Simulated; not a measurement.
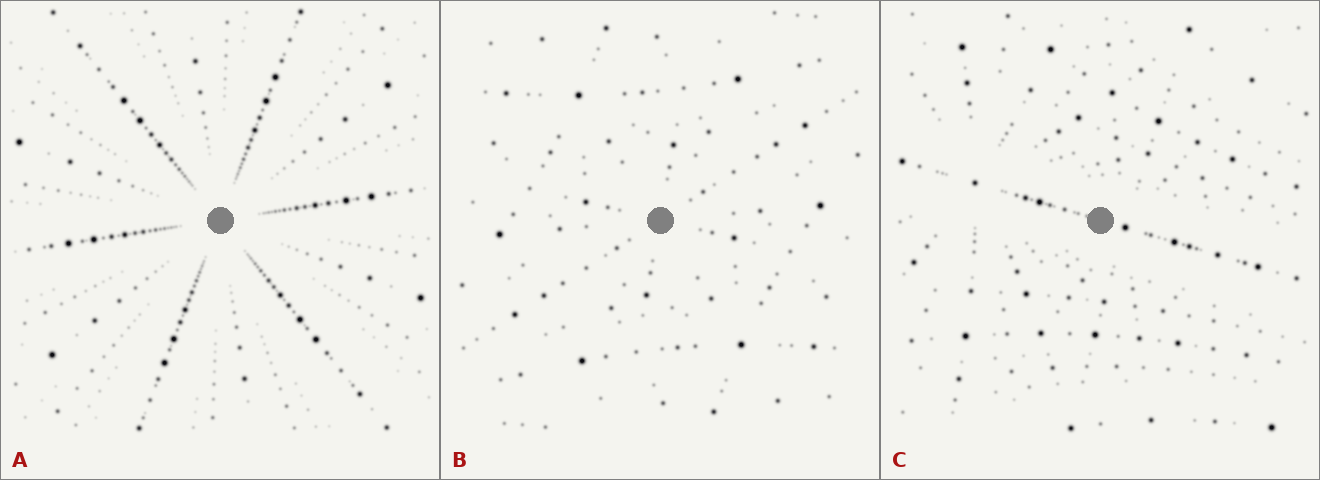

Simulated back-reflection Laue patterns (white X-rays, 0.45 to 2.2 Å, flat plate covering ±45° about the beam, kinematic intensities, seen from the source). Crystal: AcC, space group P6_3/mmc (No. 194), a = 3.96 Å, c = 6.46 Å (hexagonal axes). Structure: the end point of a relaxation at fixed volume with the program, DFT PBE, scalar-relativistic, plane waves, PAW; the starting structure was generated, so it need not be a known form of this composition.

Q: The directions [001], [100], [211] point towards the source, in some order. Which is which?

A: A: [001], symmetry 6mm (a sixfold axis with mirror lines). B: [100], symmetry 2mm (a twofold axis with two mirror lines). C: [211], symmetry m (one mirror line). The Laue class is 6/mmm.

The PBE fixed-volume relaxation behind this (4 atoms in its input) took 26 s of wall time on 2 threads (processor not recorded). The program was a development build.
